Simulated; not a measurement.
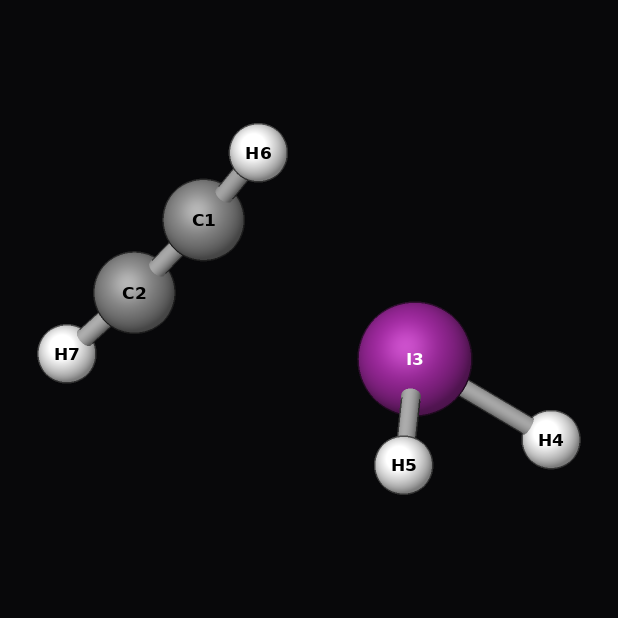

The questions are on Mulliken charges. Charge +1, singlet. Computed geometry: PBE-D4/def2-SVP optimisation. No frequency run is at hand to confirm it as a minimum. Level of theory: RKS PBE-D4/def2-SVP, core potentials on I.

List the Mulliken charges.

```json
{"atom": "C1", "value (e)": "−0.02"}
{"atom": "C2", "value (e)": "−0.02"}
{"atom": "I3", "value (e)": "0.50"}
{"atom": "H4", "value (e)": "0.15"}
{"atom": "H5", "value (e)": "0.19"}
{"atom": "H6", "value (e)": "0.10"}
{"atom": "H7", "value (e)": "0.10"}
```

Mulliken values depend strongly on the basis set and can even reverse the polarity of a bond.

Time and hardware: the run behind this (7 atoms in its input) took 25 s of wall time on 2 threads of Arm Neoverse V2. The host was shared, and the program was a development build.
